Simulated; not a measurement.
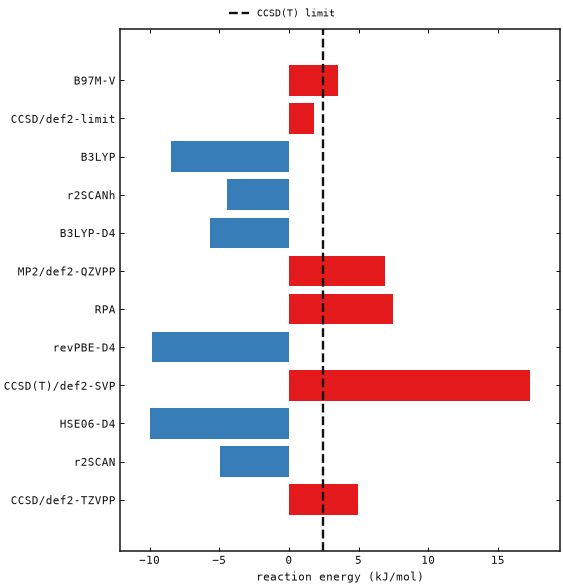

Electronic reaction energy of CH₆FGeNO ([OH][GeH2][NH]CF) + GeH₄O ([OH][GeH3]) → Ge₂H₆O₂ ([OH][GeH2][GeH2][OH]) + CH₄FN (NCF) (SMILES in brackets) at several levels (functionals in def2-TZVPP unless a basis is named), isolated molecules at PBE0-D4 triple-zeta geometries, minima by their frequencies, no zero-point or thermal terms. The line is frozen-core CCSD(T) at the basis limit (MP2 extrapolated from triple and quadruple zeta, plus CCSD(T) less MP2 in a smaller set). RPA holds a correlation term that converges slowly with the basis, so part of the distance to the limit is basis error. No dispersion term is added to B3LYP, r2SCANh and r2SCAN. The distance of MP2/def2-QZVPP, CCSD(T)/def2-SVP and CCSD/def2-TZVPP to the limit includes basis error.

What do zero-point energy and temperature add?

Answer. Zero-point change 6.7 kJ/mol; at 298.15 K and 1 bar the CCSD(T) limit plus thermal terms gives an enthalpy of reaction of 11.0 and a free energy of 7.8 kJ/mol (harmonic PBE0-D4 modes, ideal gas).

Which level comes closest to the line (CCSD(T) limit), and which misses most?

Answer. Closest CCSD/def2-limit (1.8 kJ/mol), against 2.5 kJ/mol; farthest CCSD(T)/def2-SVP (17.3 kJ/mol).

Known limits of this run: no scalar relativity up to krypton; outer-core shells are correlated without core-valence functions, which makes the correlated values less sure; one conformer of each flexible molecule.
